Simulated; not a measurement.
# A Cd vacancy in zincblende CdS, 63 atoms, charge −2

How high is the barrier for this jump? The start is relaxed, a band joins it to the far end, and PBEsol and HSE06 are the levels used.

Method: density functional theory, PAW datasets, plane waves.

## Step 1: The system as built

63 atoms (31 Cd, 32 S); a = 11.649 Å, b = 11.649 Å, c = 11.649 Å, α = 90.00°, β = 90.00°, γ = 90.00°. All atoms were shaken off their sites by about 0.02 Å along each axis. Defect site 1: (0.500, 0.500, 0.500).

Steps to follow: (2) PBEsol relaxation at the single k point (¼, ¼, ¼), on 1 × NVIDIA GB200 with 8 threads of Arm Neoverse-V2; (3) HSE06 single point at the single k point (¼, ¼, ¼), on 1 × NVIDIA GB200 with 8 threads of Arm Neoverse-V2; (4) PBEsol band at the single k point (¼, ¼, ¼), on 1 × NVIDIA GB200 with 8 threads of Arm Neoverse-V2; (5) HSE06 single point at the single k point (¼, ¼, ¼), on 1 × NVIDIA GB200 with 8 threads of Arm Neoverse-V2.

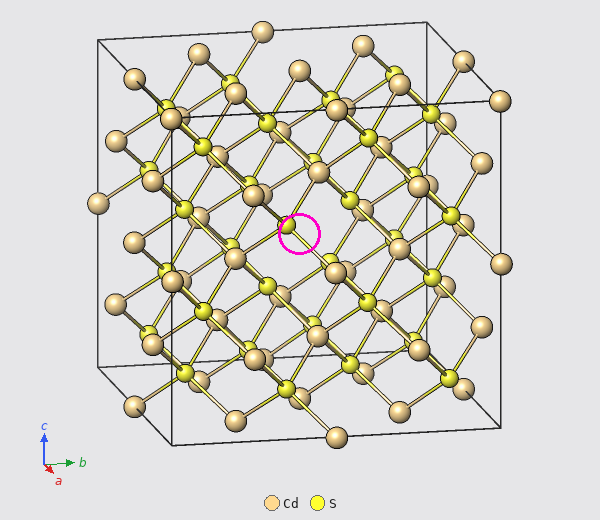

Start, viewed slightly off an axis; cadmium orange, sulfur yellow. Rings mark the defect. Atoms on faces are repeated.

## Step 2: Relaxation of the positions (PBEsol)

The input, in.yaml:

```yaml
crystal:
  lattice:
    - [11.648985, 0.000000, 0.000000]
    - [0.000000, 11.648985, 0.000000]
    - [0.000000, 0.000000, 11.648985]
  atoms:
    - { symbol: Cd, position: [0.995894, 0.999058, 0.996287] }
    - { symbol: Cd, position: [0.002166, 0.001501, 0.500643] }
    - { symbol: Cd, position: [0.000086, 0.501629, 0.996921] }
    - { symbol: Cd, position: [0.001541, 0.497854, 0.500754] }
    - { symbol: Cd, position: [0.500161, 0.999536, 0.999207] }
    - { symbol: Cd, position: [0.500606, 0.998414, 0.500457] }
    - { symbol: Cd, position: [0.501563, 0.501071, 0.998105] }
    - { symbol: Cd, position: [0.249401, 0.251501, 0.002067] }
    - { symbol: Cd, position: [0.248605, 0.250379, 0.502695] }
    - { symbol: Cd, position: [0.250949, 0.750157, 0.000770] }
    - { symbol: Cd, position: [0.250012, 0.749244, 0.499880] }
    - { symbol: Cd, position: [0.750899, 0.250699, 0.002027] }
    - { symbol: Cd, position: [0.749856, 0.249595, 0.498046] }
    - { symbol: Cd, position: [0.750762, 0.748848, 0.002246] }
    - { symbol: Cd, position: [0.750168, 0.748786, 0.500280] }
    - { symbol: Cd, position: [0.249626, 0.998093, 0.251819] }
    - { symbol: Cd, position: [0.248191, 0.000307, 0.749954] }
    - { symbol: Cd, position: [0.250043, 0.498483, 0.249622] }
    - { symbol: Cd, position: [0.248320, 0.498228, 0.750345] }
    - { symbol: Cd, position: [0.750204, 0.998651, 0.248464] }
    - { symbol: Cd, position: [0.750302, 0.998695, 0.748386] }
    - { symbol: Cd, position: [0.751656, 0.499348, 0.248244] }
    - { symbol: Cd, position: [0.751879, 0.502941, 0.747994] }
    - { symbol: Cd, position: [0.001120, 0.251887, 0.249655] }
    - { symbol: Cd, position: [0.002134, 0.247475, 0.749679] }
    - { symbol: Cd, position: [0.001055, 0.751436, 0.251349] }
    - { symbol: Cd, position: [0.999113, 0.750622, 0.749439] }
    - { symbol: Cd, position: [0.499467, 0.249853, 0.250916] }
    - { symbol: Cd, position: [0.498466, 0.251857, 0.749334] }
    - { symbol: Cd, position: [0.496496, 0.751118, 0.250643] }
    - { symbol: Cd, position: [0.498719, 0.749484, 0.750977] }
    - { symbol: S, position: [0.126852, 0.126328, 0.124612] }
    - { symbol: S, position: [0.124586, 0.127750, 0.624604] }
    - { symbol: S, position: [0.122881, 0.625099, 0.125423] }
    - { symbol: S, position: [0.126657, 0.625841, 0.623102] }
    - { symbol: S, position: [0.623755, 0.125560, 0.124489] }
    - { symbol: S, position: [0.625866, 0.122820, 0.625471] }
    - { symbol: S, position: [0.626326, 0.626426, 0.124507] }
    - { symbol: S, position: [0.623953, 0.626330, 0.624968] }
    - { symbol: S, position: [0.375141, 0.372979, 0.122766] }
    - { symbol: S, position: [0.374873, 0.375896, 0.626587] }
    - { symbol: S, position: [0.372575, 0.875534, 0.122145] }
    - { symbol: S, position: [0.375686, 0.875545, 0.627395] }
    - { symbol: S, position: [0.875576, 0.376758, 0.122767] }
    - { symbol: S, position: [0.874793, 0.376983, 0.623028] }
    - { symbol: S, position: [0.872058, 0.872343, 0.127675] }
    - { symbol: S, position: [0.876735, 0.876599, 0.624781] }
    - { symbol: S, position: [0.375907, 0.125559, 0.374621] }
    - { symbol: S, position: [0.374912, 0.123677, 0.872974] }
    - { symbol: S, position: [0.374400, 0.621205, 0.377195] }
    - { symbol: S, position: [0.375514, 0.623790, 0.872331] }
    - { symbol: S, position: [0.878128, 0.123581, 0.374191] }
    - { symbol: S, position: [0.874133, 0.123141, 0.875596] }
    - { symbol: S, position: [0.872811, 0.623923, 0.373345] }
    - { symbol: S, position: [0.873845, 0.626701, 0.875284] }
    - { symbol: S, position: [0.123439, 0.376146, 0.376491] }
    - { symbol: S, position: [0.125417, 0.374809, 0.876111] }
    - { symbol: S, position: [0.127488, 0.872358, 0.376188] }
    - { symbol: S, position: [0.124051, 0.873998, 0.875454] }
    - { symbol: S, position: [0.626441, 0.375550, 0.377521] }
    - { symbol: S, position: [0.623800, 0.375337, 0.874019] }
    - { symbol: S, position: [0.623694, 0.876830, 0.375501] }
    - { symbol: S, position: [0.622377, 0.873477, 0.874507] }
  symmetry: { detect: false }
kpoints:
  mp_grid: { grid: [1, 1, 1], shift: [0.25, 0.25, 0.25] }
hamiltonian:
  xc: pbesol
total_charge: -2
scf:
  occupations: { method: fermi_dirac, width: 0.01 }
relax:
  f_tol: 0.03
  max_steps: 80
  escape_saddle: false
  adjacent_minimum: "off"
output:
  forces: true
  eigenvalues: true
  populations: true
  charged_corrections: { epsilon: 8.9 }
```

Command:

```console
> dft run in.yaml --threads 8 --pin off --max-ram 118750MiB --runs-dir r --events-out ev --progress --plain --backend cuda --devices 0, --max-vram 170GiB
```

From the report of the run (the log itself wasn't saved):

| item | value |
| --- | --- |
| plane waves | 31031 |
| k points | 1 |
| bands | 489 |
| electrons | 814 |
| SCF iterations of the last step | 6 |
| free energy (eV) | -282045.8061 |
| E at zero smearing (eV) | -282045.8061 |
| Fermi energy (eV) | 7.580 |
| largest force (eV/Å) | 0.029 on atom 39 |
| monopole term (eV) | 0.788 |

Run time: 3.9 s. Hardware: 1 × NVIDIA GB200 with 8 threads of Arm Neoverse-V2, shared host; peak host memory 2 GiB.

Step by step:

| accepted step | energy change (eV) | largest force component (eV/Å) | SCF cycles |
| --- | --- | --- | --- |
| 1 | 0.000 | 0.660 | 7 |
| 2 | -0.581 | 0.116 | 6 |
| 3 | -0.604 | 0.045 | 7 |
| 4 | -0.607 | 0.023 | 6 |

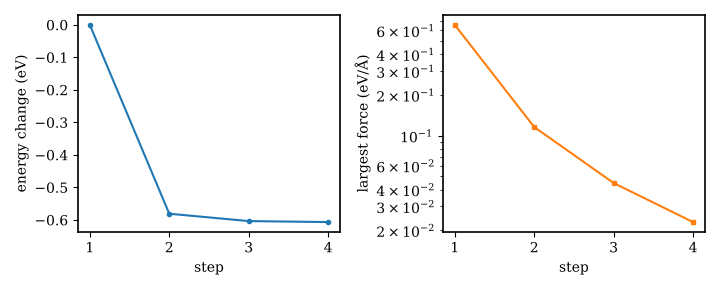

Energy and largest force component along the relaxation.

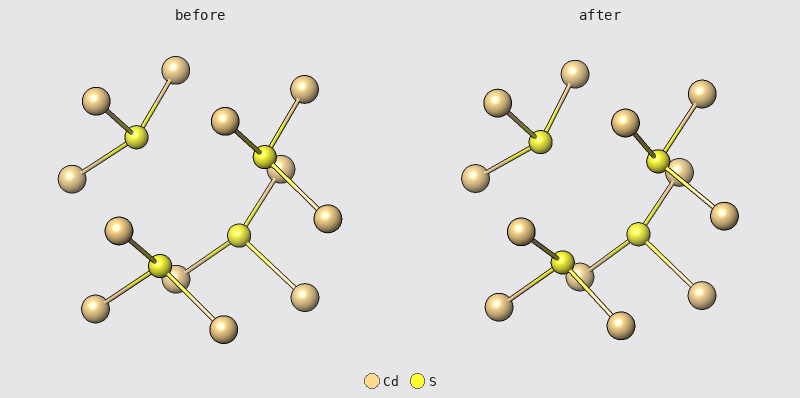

The atoms within about 4 Å of the defect, before and after.

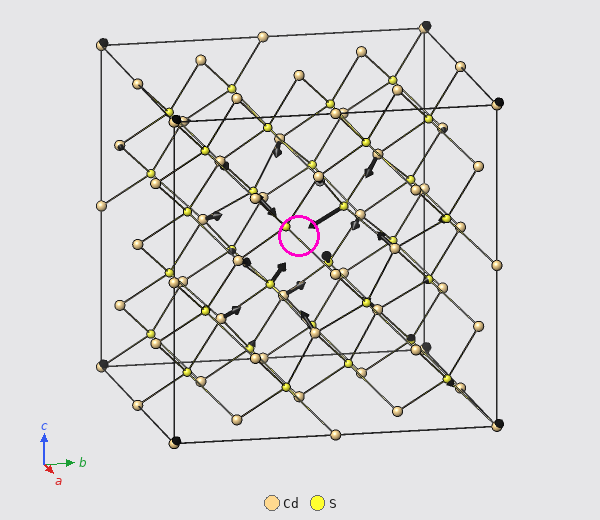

The relaxed cell; black arrows show the larger shifts of the atoms, drawn 7 times longer.

The shell about the vacant site (Å):

| atom | before (Å) | after (Å) | own shift (Å) |
| --- | --- | --- | --- |
| S39 | 2.524 | 2.286 | 0.239 |
| S60 | 2.511 | 2.348 | 0.165 |
| S41 | 2.528 | 2.351 | 0.177 |
| S50 | 2.486 | 2.358 | 0.136 |

Spacing of the frontier levels at the single k point (¼, ¼, ¼): 1.88 eV (6.638 to 8.516 eV).

## Step 3: Single point with HSE06

The input, in.yaml:

```yaml
crystal:
  lattice:
    - [11.648985, 0.000000, 0.000000]
    - [0.000000, 11.648985, 0.000000]
    - [0.000000, 0.000000, 11.648985]
  atoms:
    - { symbol: Cd, position: [0.000256, 0.000202, 0.999928] }
    - { symbol: Cd, position: [0.000032, 0.000138, 0.500441] }
    - { symbol: Cd, position: [0.999666, 0.500640, 0.999778] }
    - { symbol: Cd, position: [0.000072, 0.500209, 0.499952] }
    - { symbol: Cd, position: [0.500440, 0.999838, 0.999661] }
    - { symbol: Cd, position: [0.500345, 0.999975, 0.500088] }
    - { symbol: Cd, position: [0.500203, 0.499847, 0.999540] }
    - { symbol: Cd, position: [0.251296, 0.251593, 0.000698] }
    - { symbol: Cd, position: [0.256706, 0.256759, 0.506263] }
    - { symbol: Cd, position: [0.251042, 0.749153, 0.000121] }
    - { symbol: Cd, position: [0.256192, 0.744270, 0.494581] }
    - { symbol: Cd, position: [0.749123, 0.250932, 0.000438] }
    - { symbol: Cd, position: [0.744074, 0.256340, 0.494709] }
    - { symbol: Cd, position: [0.748659, 0.748828, 0.999737] }
    - { symbol: Cd, position: [0.742354, 0.742239, 0.505896] }
    - { symbol: Cd, position: [0.251375, 0.000631, 0.251345] }
    - { symbol: Cd, position: [0.251370, 0.000173, 0.749121] }
    - { symbol: Cd, position: [0.256895, 0.506325, 0.256444] }
    - { symbol: Cd, position: [0.256329, 0.494621, 0.743968] }
    - { symbol: Cd, position: [0.749268, 0.000110, 0.251068] }
    - { symbol: Cd, position: [0.749016, 0.999460, 0.748847] }
    - { symbol: Cd, position: [0.744098, 0.494681, 0.256270] }
    - { symbol: Cd, position: [0.742604, 0.505725, 0.742278] }
    - { symbol: Cd, position: [0.000396, 0.251738, 0.251688] }
    - { symbol: Cd, position: [0.000289, 0.251348, 0.749416] }
    - { symbol: Cd, position: [0.000024, 0.749400, 0.251091] }
    - { symbol: Cd, position: [0.999558, 0.748969, 0.748721] }
    - { symbol: Cd, position: [0.506283, 0.256751, 0.257065] }
    - { symbol: Cd, position: [0.494552, 0.256180, 0.744175] }
    - { symbol: Cd, position: [0.494810, 0.744351, 0.255951] }
    - { symbol: Cd, position: [0.505707, 0.742488, 0.742476] }
    - { symbol: S, position: [0.124727, 0.125186, 0.125089] }
    - { symbol: S, position: [0.125446, 0.125536, 0.624359] }
    - { symbol: S, position: [0.125281, 0.624199, 0.125395] }
    - { symbol: S, position: [0.125795, 0.624801, 0.624894] }
    - { symbol: S, position: [0.623950, 0.125275, 0.125523] }
    - { symbol: S, position: [0.624866, 0.125775, 0.624922] }
    - { symbol: S, position: [0.624721, 0.624555, 0.125804] }
    - { symbol: S, position: [0.613269, 0.613172, 0.613461] }
    - { symbol: S, position: [0.375345, 0.374989, 0.126457] }
    - { symbol: S, position: [0.383846, 0.383724, 0.617189] }
    - { symbol: S, position: [0.375322, 0.874587, 0.125326] }
    - { symbol: S, position: [0.374726, 0.873776, 0.624850] }
    - { symbol: S, position: [0.874529, 0.375538, 0.125324] }
    - { symbol: S, position: [0.874067, 0.374524, 0.624715] }
    - { symbol: S, position: [0.874441, 0.874542, 0.124330] }
    - { symbol: S, position: [0.873326, 0.873403, 0.623058] }
    - { symbol: S, position: [0.375027, 0.126086, 0.375307] }
    - { symbol: S, position: [0.375469, 0.125489, 0.874736] }
    - { symbol: S, position: [0.383589, 0.617605, 0.383450] }
    - { symbol: S, position: [0.374630, 0.624863, 0.873965] }
    - { symbol: S, position: [0.874393, 0.125377, 0.375438] }
    - { symbol: S, position: [0.874425, 0.124627, 0.874423] }
    - { symbol: S, position: [0.873970, 0.624789, 0.374546] }
    - { symbol: S, position: [0.873272, 0.623658, 0.873224] }
    - { symbol: S, position: [0.126659, 0.375102, 0.375126] }
    - { symbol: S, position: [0.125452, 0.375803, 0.874731] }
    - { symbol: S, position: [0.125235, 0.874652, 0.375489] }
    - { symbol: S, position: [0.124670, 0.874625, 0.874313] }
    - { symbol: S, position: [0.617076, 0.384030, 0.384005] }
    - { symbol: S, position: [0.625249, 0.374519, 0.873671] }
    - { symbol: S, position: [0.624960, 0.873601, 0.374635] }
    - { symbol: S, position: [0.623362, 0.873300, 0.873341] }
  symmetry: { detect: false }
kpoints:
  mp_grid: { grid: [1, 1, 1], shift: [0.25, 0.25, 0.25] }
hamiltonian:
  xc: hse06
total_charge: -2
scf:
  occupations: { method: fermi_dirac, width: 0.01 }
output:
  forces: true
  eigenvalues: true
  populations: true
  charged_corrections: { epsilon: 8.9 }
  eigenstates: { kpoints: [[0.25, 0.25, 0.25]], e_range: [-6.0, 6.0], localisation: true }
```

Command:

```console
> dft run in.yaml --threads 8 --pin off --max-ram 118750MiB --runs-dir r --events-out ev --progress --plain --backend cuda --devices 0, --max-vram 170GiB
```

Only the run's report was kept, not its log:

| item | value |
| --- | --- |
| plane waves | 31031 |
| k points | 1 |
| bands | 489 |
| electrons | 814 |
| SCF iterations | 20 |
| outer exchange loops | 3 |
| free energy (eV) | -284914.3041 |
| E at zero smearing (eV) | -284914.3041 |
| Fermi energy (eV) | 7.594 |
| largest force (eV/Å) | 0.086 on atom 39 |
| monopole term (eV) | 0.788 |

Wall time 31 s (1 × NVIDIA GB200 with 8 threads of Arm Neoverse-V2, shared host); peak host memory 4.9 GiB.

Spacing of the frontier levels at the single k point (¼, ¼, ¼): 2.94 eV (6.118 to 9.063 eV).

Frontier states and how far they spread:

| level (eV) | spin | filling | atoms sharing it | main element | its share | largest atom |
| --- | --- | --- | --- | --- | --- | --- |
| -0.59 | both | 2.00 | 27.9 | S | 0.80 | – |
| -0.47 | both | 2.00 | 28.6 | S | 0.80 | – |
| -0.32 | both | 2.00 | 31.3 | S | 0.82 | – |
| -0.32 | both | 2.00 | 31.3 | S | 0.82 | – |
| -0.25 | both | 2.00 | 4.6 | S | 0.81 | S39 (0.45) |
| 0.00 | both | 2.00 | 10.2 | S | 0.84 | S60 (0.21) |
| 0.00 | both | 2.00 | 10.0 | S | 0.84 | S50 (0.27) |
| 2.94 | both | 0.00 | 62.1 | Cd | 0.52 | – |

The largest force by HSE06 is only 0.09 eV/Å (on S39), so the positions lie close to this level's own in this cell.

## Step 4: Elastic band between the two sites

Edit in.yaml of step 3 so:

```diff
@@ -73,3 +73,3 @@
 hamiltonian:
-  xc: hse06
+  xc: pbesol
 total_charge: -2
@@ -77,7 +77,70 @@
   occupations: { method: fermi_dirac, width: 0.01 }
-output:
-  forces: true
-  eigenvalues: true
-  populations: true
-  charged_corrections: { epsilon: 8.9 }
-  eigenstates: { kpoints: [[0.25, 0.25, 0.25]], e_range: [-6.0, 6.0], localisation: true }
+neb:
+  images: 5
+  f_tol: 0.06
+  max_iterations: 90
+  relax_end_points: true
+  final_atoms:
+    - { symbol: Cd, position: [0.000256, 0.000202, 0.999928] }
+    - { symbol: Cd, position: [0.000032, 0.000138, 0.500441] }
+    - { symbol: Cd, position: [0.999666, 0.500640, 0.999778] }
+    - { symbol: Cd, position: [0.000072, 0.500209, 0.499952] }
+    - { symbol: Cd, position: [0.500440, 0.999838, 0.999661] }
+    - { symbol: Cd, position: [0.500345, 0.999975, 0.500088] }
+    - { symbol: Cd, position: [0.500203, 0.499847, 0.999540] }
+    - { symbol: Cd, position: [0.251296, 0.251593, 0.000698] }
+    - { symbol: Cd, position: [0.256706, 0.256759, 0.506263] }
+    - { symbol: Cd, position: [0.251042, 0.749153, 0.000121] }
+    - { symbol: Cd, position: [0.256192, 0.744270, 0.494581] }
+    - { symbol: Cd, position: [0.749123, 0.250932, 0.000438] }
+    - { symbol: Cd, position: [0.744074, 0.256340, 0.494709] }
+    - { symbol: Cd, position: [0.748659, 0.748828, 0.999737] }
+    - { symbol: Cd, position: [0.500000, 0.500000, 0.500000] }
+    - { symbol: Cd, position: [0.251375, 0.000631, 0.251345] }
+    - { symbol: Cd, position: [0.251370, 0.000173, 0.749121] }
+    - { symbol: Cd, position: [0.256895, 0.506325, 0.256444] }
+    - { symbol: Cd, position: [0.256329, 0.494621, 0.743968] }
+    - { symbol: Cd, position: [0.749268, 0.000110, 0.251068] }
+    - { symbol: Cd, position: [0.749016, 0.999460, 0.748847] }
+    - { symbol: Cd, position: [0.744098, 0.494681, 0.256270] }
+    - { symbol: Cd, position: [0.742604, 0.505725, 0.742278] }
+    - { symbol: Cd, position: [0.000396, 0.251738, 0.251688] }
+    - { symbol: Cd, position: [0.000289, 0.251348, 0.749416] }
+    - { symbol: Cd, position: [0.000024, 0.749400, 0.251091] }
+    - { symbol: Cd, position: [0.999558, 0.748969, 0.748721] }
+    - { symbol: Cd, position: [0.506283, 0.256751, 0.257065] }
+    - { symbol: Cd, position: [0.494552, 0.256180, 0.744175] }
+    - { symbol: Cd, position: [0.494810, 0.744351, 0.255951] }
+    - { symbol: Cd, position: [0.505707, 0.742488, 0.742476] }
+    - { symbol: S, position: [0.124727, 0.125186, 0.125089] }
+    - { symbol: S, position: [0.125446, 0.125536, 0.624359] }
+    - { symbol: S, position: [0.125281, 0.624199, 0.125395] }
+    - { symbol: S, position: [0.125795, 0.624801, 0.624894] }
+    - { symbol: S, position: [0.623950, 0.125275, 0.125523] }
+    - { symbol: S, position: [0.624866, 0.125775, 0.624922] }
+    - { symbol: S, position: [0.624721, 0.624555, 0.125804] }
+    - { symbol: S, position: [0.613269, 0.613172, 0.613461] }
+    - { symbol: S, position: [0.375345, 0.374989, 0.126457] }
+    - { symbol: S, position: [0.383846, 0.383724, 0.617189] }
+    - { symbol: S, position: [0.375322, 0.874587, 0.125326] }
+    - { symbol: S, position: [0.374726, 0.873776, 0.624850] }
+    - { symbol: S, position: [0.874529, 0.375538, 0.125324] }
+    - { symbol: S, position: [0.874067, 0.374524, 0.624715] }
+    - { symbol: S, position: [0.874441, 0.874542, 0.124330] }
+    - { symbol: S, position: [0.873326, 0.873403, 0.623058] }
+    - { symbol: S, position: [0.375027, 0.126086, 0.375307] }
+    - { symbol: S, position: [0.375469, 0.125489, 0.874736] }
+    - { symbol: S, position: [0.383589, 0.617605, 0.383450] }
+    - { symbol: S, position: [0.374630, 0.624863, 0.873965] }
+    - { symbol: S, position: [0.874393, 0.125377, 0.375438] }
+    - { symbol: S, position: [0.874425, 0.124627, 0.874423] }
+    - { symbol: S, position: [0.873970, 0.624789, 0.374546] }
+    - { symbol: S, position: [0.873272, 0.623658, 0.873224] }
+    - { symbol: S, position: [0.126659, 0.375102, 0.375126] }
+    - { symbol: S, position: [0.125452, 0.375803, 0.874731] }
+    - { symbol: S, position: [0.125235, 0.874652, 0.375489] }
+    - { symbol: S, position: [0.124670, 0.874625, 0.874313] }
+    - { symbol: S, position: [0.617076, 0.384030, 0.384005] }
+    - { symbol: S, position: [0.625249, 0.374519, 0.873671] }
+    - { symbol: S, position: [0.624960, 0.873601, 0.374635] }
+    - { symbol: S, position: [0.623362, 0.873300, 0.873341] }
```

Command:

```console
> dft run in.yaml --threads 8 --pin off --max-ram 118750MiB --runs-dir r --events-out ev --progress --plain --backend cuda --devices 0, --max-vram 170GiB
```

Only the run's report was kept, not its log:

| item | value |
| --- | --- |
| plane waves | 31031 |
| k points | 1 |
| bands | 489 |
| electrons | 814 |
| SCF iterations of the last step | 6 |
| free energy (eV) | -282044.8723 |
| E at zero smearing (eV) | -282044.8723 |
| Fermi energy (eV) | 7.604 |
| largest force (eV/Å) | 0.024 on atom 15 |

It took 31 s on 1 × NVIDIA GB200 with 8 threads of Arm Neoverse-V2, shared host; peak host memory 3 GiB.

Images of the final band:

| image | path (Å) | energy (eV) | Cd15: x | y | z (Å) |
| --- | --- | --- | --- | --- | --- |
| 0 | 0.00 | 0.000 | 8.649 | 8.649 | 5.892 |
| 1 | 0.82 | 0.202 | 8.306 | 8.306 | 5.702 |
| 2 | 1.64 | 0.712 | 7.822 | 7.823 | 5.380 |
| 3 | 2.45 | 0.935 | 7.347 | 7.349 | 5.183 |
| 4 | 3.32 | 0.720 | 6.814 | 6.816 | 5.374 |
| 5 | 4.19 | 0.221 | 6.290 | 6.291 | 5.704 |
| 6 | 5.06 | 0.000 | 5.901 | 5.902 | 5.896 |

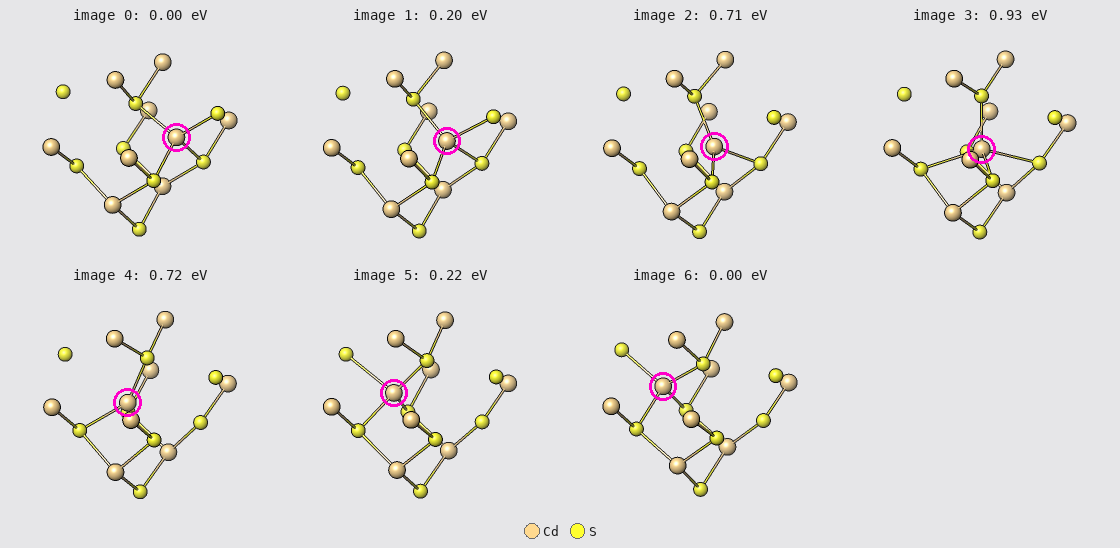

The atoms about the path in each image; Cd15 is ringed.

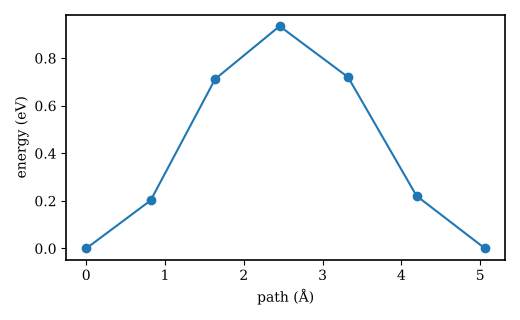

Energy along the path.

At the highest image the nearest atoms to Cd15 are S39 at 2.41 Å, S62 at 2.75 Å, S54 at 2.75 Å, S50 at 2.85 Å, S60 at 2.85 Å.

The barrier read from these images is 0.93 eV, at the single k point (¼, ¼, ¼) in a cell of 63 atoms.

[end of part 1 of 2]
